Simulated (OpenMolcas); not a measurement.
## Excited-state calculation of CH₄ClFOSi (part 1 of 2)

- system: CH₄ClFOSi, SMILES C[Si](O)(F)Cl
- method: CASSCF/ANO-XS-VDZ, DKH2 (OpenMolcas 26.06)

The geometry comes from this level: PBE0-D4/def2-TZVP.

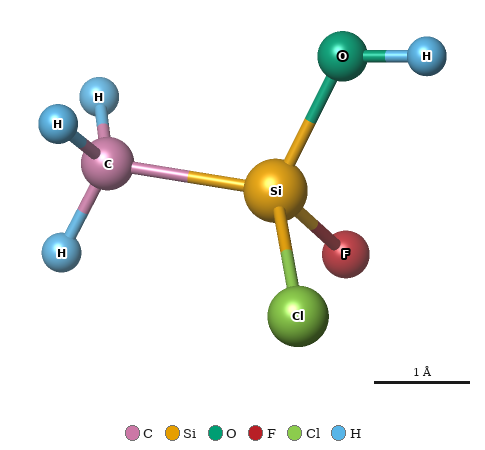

*The input geometry (ball-and-stick view, seen at a tilt).*

**Input**
```
>>> EXPORT MOLCAS_PRINT=2

&GATEWAY
  XBAS
  C.ANO-XS-VDZ
  Si.ANO-XS-VDZ
  O.ANO-XS-VDZ
  F.ANO-XS-VDZ
  Cl.ANO-XS-VDZ
  H.ANO-XS-VDZ
  End of Basis
  ZMAT
  C1
  Si2 1 1.833827
  O3 2 1.623003 1 109.37458
  F4 2 1.591301 3 109.91144 1 121.1767
  Cl5 2 2.049106 4 105.19682 3 -118.40923
  H6 1 1.091299 2 110.43796 4 177.36712
  H7 1 1.09136 6 108.62868 2 121.35095
  H8 1 1.092406 6 108.56094 7 117.97176
  H9 3 0.958485 2 119.18395 4 -68.62362
  End of ZMAT
  Finite

&SEWARD
  Relativistic=R02E00

&RASSCF
  FileOrb=$CurrDir/step1.ScfOrb
  Spin=1
  Nactel=4 0 0
  Inactive=27
  Ras2=5
  CIRoot=3 3 1
  OrbListing=Nothing
  OrbAppear=Compact
```

Launch command:
```bash
export MOLCAS_MEM=1860
pymolcas step2.inp > step2.log
```

**The program's output**
```
--- Start Module: gateway ---

                                              &GATEWAY

                       available to each process: 1.9 GB of memory, 1 thread

++    Symmetry information:
      ---------------------

                    Character Table for C1

                             E
                    a        1  x, y, xy, Rz, z, xz, Ry, yz, Rx, I
--

++    Basis set information:
      ----------------------

      Basis set label: C.ANO-XS...3S2P.

      Electronic valence basis set:
      ------------------
      Associated Effective Charge   6.000000 au
      Associated Actual Charge      6.000000 au
      Nuclear Model: Finite nucleus - Gaussian distribution
        Gaussian exponent, Xi/bohr**(-2):  6.80775E+08

      Shell  nPrim  nBasis  Cartesian Spherical Contaminant
         s       8       3        X
         p       4       2        X

      Basis set label: SI.ANO-XS...4S3P.

      Electronic valence basis set:
      ------------------
      Associated Effective Charge  14.000000 au
      Associated Actual Charge     14.000000 au
      Nuclear Model: Finite nucleus - Gaussian distribution
        Gaussian exponent, Xi/bohr**(-2):  4.34677E+08

      Shell  nPrim  nBasis  Cartesian Spherical Contaminant
         s      11       4        X
         p       7       3        X

      Basis set label: O.ANO-XS...3S2P.

      Electronic valence basis set:
      ------------------
      Associated Effective Charge   8.000000 au
      Associated Actual Charge      8.000000 au
      Nuclear Model: Finite nucleus - Gaussian distribution
        Gaussian exponent, Xi/bohr**(-2):  5.86314E+08

      Shell  nPrim  nBasis  Cartesian Spherical Contaminant
         s       8       3        X
         p       4       2        X

      Basis set label: F.ANO-XS...3S2P.

      Electronic valence basis set:
      ------------------
      Associated Effective Charge   9.000000 au
      Associated Actual Charge      9.000000 au
      Nuclear Model: Finite nucleus - Gaussian distribution
        Gaussian exponent, Xi/bohr**(-2):  5.35469E+08

      Shell  nPrim  nBasis  Cartesian Spherical Contaminant
         s       8       3        X
         p       4       2        X

      Basis set label: CL.ANO-XS...4S3P.

      Electronic valence basis set:
      ------------------
      Associated Effective Charge  17.000000 au
      Associated Actual Charge     17.000000 au
      Nuclear Model: Finite nucleus - Gaussian distribution
        Gaussian exponent, Xi/bohr**(-2):  3.84638E+08

      Shell  nPrim  nBasis  Cartesian Spherical Contaminant
         s      11       4        X
         p       7       3        X

      Basis set label: H.ANO-XS...2S.

      Electronic valence basis set:
      ------------------
      Associated Effective Charge   1.000000 au
      Associated Actual Charge      1.000000 au
      Nuclear Model: Finite nucleus - Gaussian distribution
        Gaussian exponent, Xi/bohr**(-2):  2.12482E+09

      Shell  nPrim  nBasis  Cartesian Spherical Contaminant
         s       4       2        X
--

++    Molecular structure info:
      -------------------------

                    ************************************************
                    **** Cartesian Coordinates / bohr, angstrom ****
                    ************************************************

     Center  Label                x              y              z                     x              y              z
        1      C1               0.000000       0.000000       0.000000              0.000000       0.000000       0.000000
        2      SI2              0.000000       0.000000       3.465431              0.000000       0.000000       1.833827
        3      O3               2.893345       0.000000       4.482896              1.531092       0.000000       2.372246
        4      F4              -1.451691      -2.419016       4.506461             -0.768202      -1.280088       2.384716
        5      CL5             -1.915818       3.036092       4.916672             -1.013807       1.606631       2.601791
        6      H6               0.917209       1.700896      -0.720125              0.485366       0.900076      -0.381074
        7      H7              -1.930535      -0.063705      -0.722740             -1.021595      -0.033711      -0.382458
        8      H8               1.023696      -1.647708      -0.706142              0.541717      -0.871930      -0.373674
        9      H9               3.209588       0.269169       6.245919              1.698441       0.142438       3.305198

                    ***************************************
                    *    InterNuclear Distances / bohr    *
                    ***************************************

               1 C1            2 SI2           3 O3            4 F4            5 CL5           6 H6
    1 C1       0.000000
    2 SI2      3.465431        0.000000
    3 O3       5.335522        3.067031        0.000000
    4 F4       5.316694        3.007123        4.973081        0.000000
    5 CL5      6.087847        3.872249        5.703864        5.490163        0.000000
    6 H6       2.062256        4.610119        5.819759        7.064175        6.448432        0.000000
    7 H7       2.062372        4.612136        7.097360        5.755113        6.435210        3.350145
    8 H8       2.064348        4.600534        5.756443        5.821828        7.886366        3.350327
    9 H9       7.027476        4.255000        1.811274        5.655049        5.974324        7.471989

               7 H7            8 H8            9 H9
    7 H7       0.000000
    8 H8       3.352137        0.000000
    9 H9       8.665673        7.535496        0.000000

                    *******************************************
                    *    InterNuclear Distances / angstrom    *
                    *******************************************

               1 C1            2 SI2           3 O3            4 F4            5 CL5           6 H6
    1 C1       0.000000
    2 SI2      1.833827        0.000000
    3 O3       2.823437        1.623003        0.000000
    4 F4       2.813473        1.591301        2.631641        0.000000
    5 CL5      3.221550        2.049106        3.018355        2.905269        0.000000
    6 H6       1.091299        2.439570        3.079684        3.738200        3.412363        0.000000
    7 H7       1.091360        2.440637        3.755761        3.045475        3.405366        1.772820
    8 H8       1.092406        2.434498        3.046179        3.080779        4.173285        1.772917
    9 H9       3.718780        2.251649        0.958485        2.992523        3.161476        3.954006

               7 H7            8 H8            9 H9
    7 H7       0.000000
    8 H8       1.773875        0.000000
    9 H9       4.585677        3.987613        0.000000

                    **************************************
                    *    Valence Bond Angles / degree    *
                    **************************************
                          Atom centers                 Phi
                      6 H6       1 C1       7 H7       108.63
                      6 H6       1 C1       8 H8       108.56
                      7 H7       1 C1       8 H8       108.64
--

            Nuclear Potential Energy            314.04205093 au

--- Stop Module: gateway /rc=_RC_ALL_IS_WELL_ ---

--- Start Module: seward ---

                                              &SEWARD

                       available to each process: 1.9 GB of memory, 1 thread

               SEWARD will generate:
                  Multipole Moment integrals up to order  2
                  Kinetic Energy integrals
                  Nuclear Attraction integrals (finite nuclei - Gaussian type)
                  One-Electron Hamiltonian integrals
                  Velocity integrals
                  Relativistic Douglas-Kroll-Hess integrals:
                    - Parametrization         : EXP
                    - DKH order of Hamiltonian: 2
                    - DKH order of Properties : 0
                         - multipole moment operators
                         - electric potential operators
                         - contact operators
                  Orbital angular momentum around ( -0.3953   0.5306   3.7758 )
                  Velocity quadrupole around ( -0.3953   0.5306   3.7758 )
                  Two-Electron Repulsion integrals

                   Integrals are discarded if absolute value <: 1.00E-14
                   Integral cutoff threshold is set to       <: 1.00E-16

            Nuclear Potential Energy            314.04205093 au

      Basis set specifications :
      Symmetry species         a
      Basis functions           61

--- Stop Module: seward /rc=_RC_ALL_IS_WELL_ ---

--- Start Module: rasscf ---

                                              &RASSCF

                       available to each process: 1.9 GB of memory, 1 thread

      Header of the ONEINT file:
      --------------------------

      OrdInt status: non-squared

      Cartesian coordinates in angstrom:
      -----------------------------------------------------
      No.  Label        X            Y            Z
      -----------------------------------------------------
       1   C1         0.00000000   0.00000000   0.00000000
       2   SI2        0.00000000   0.00000000   1.83382700
       3   O3         1.53109223   0.00000000   2.37224628
       4   F4        -0.76820184  -1.28008821   2.38471626
       5   CL5       -1.01380733   1.60663058   2.60179071
       6   H6         0.48536599   0.90007558  -0.38107391
       7   H7        -1.02159497  -0.03371134  -0.38245772
       8   H8         0.54171674  -0.87192973  -0.37367416
       9   H9         1.69844107   0.14243824   3.30519816
      -----------------------------------------------------
      Nuclear repulsion energy =  314.04205093

++    Wave function specifications:
      -----------------------------

      Number of closed shell electrons          54
      Number of electrons in active shells       4
      Max number of holes in RAS1 space          0
      Max nr of electrons in RAS3 space          0
      Number of inactive orbitals               27
      Number of active orbitals                  5
      Number of secondary orbitals              29
      Spin quantum number                      0.0
      State symmetry                             1
--

++    Orbital specifications:
      -----------------------

      Symmetry species                           1
                                                 a
      Frozen orbitals                            0
      Inactive orbitals                         27
      Active orbitals                            5
      RAS1 orbitals                              0
      RAS2 orbitals                              5
      RAS3 orbitals                              0
      Secondary orbitals                        29
      Deleted orbitals                           0
      Number of basis functions                 61
--

++    CI expansion specifications:
      ----------------------------

      Number of CSFs                            50
      Number of spin combinations               55
      Number of determinants                   100
      Number of root(s) required                 3
      Root chosen for geometry opt.              3
      CI roots used                              1     2     3
      weights                                0.333 0.333 0.333
      highest root included in the CI            3
      max. size of the explicit Hamiltonian     50
--

++    Optimization specifications:
      ----------------------------

      RASSCF algorithm: Conventional
      Maximum number of macro iterations       200
      Maximum number of SX iterations          100
      Threshold for RASSCF energy            1.000E-08
      Threshold for max MO rotation          1.000E-01
      Threshold for max BLB element          1.000E-04
      Level shift parameter                  5.000E-01
      Make Quasi-Newton update
--

      The MO-coefficients are taken from the file:
      step1.ScfOrb
      Title: SCF orbitals

      Total molecular charge    0.00

      ************************************************************************************************************************
      *                                            Wave function control section                                             *
      ************************************************************************************************************************

                                         RASSCF iterations: Energy and convergence statistics
                                         ----------------------------------------------------
```

Time and hardware: the OpenMolcas run behind this (9 atoms in its input) took 4.2 s of wall time on one thread of Intel Xeon 6975P-C (Granite Rapids). The host was shared with other jobs, which can slow a run.
